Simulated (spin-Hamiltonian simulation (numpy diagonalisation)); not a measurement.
# Two EPR spectra of Cu²⁺

Both are simulated powder spectra of Cu²⁺ in a compressed octahedron at 9.6 GHz, from spin Hamiltonians that differ in one respect. The hyperfine coupling to ⁶³Cu was multiplied by 0.60: A(⁶³Cu) = −36.4, 16.9 and 334 MHz along x, y and z before, A(⁶³Cu) = −21.8, 10.1 and 200 MHz along x, y and z after.

For spectrum 1: spin S = 1/2; g = 2.1400, 2.1954 and 2.0263 along x, y and z; A(⁶³Cu) = −36.4, 16.9 and 334 MHz along x, y and z.

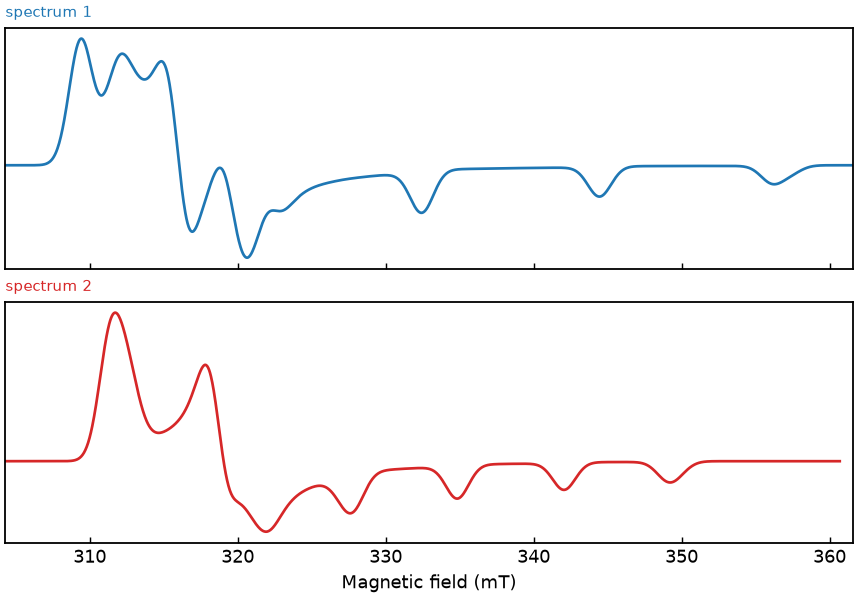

The splitting of the lines changes in the same proportion, while their centre stays near the field that g sets.
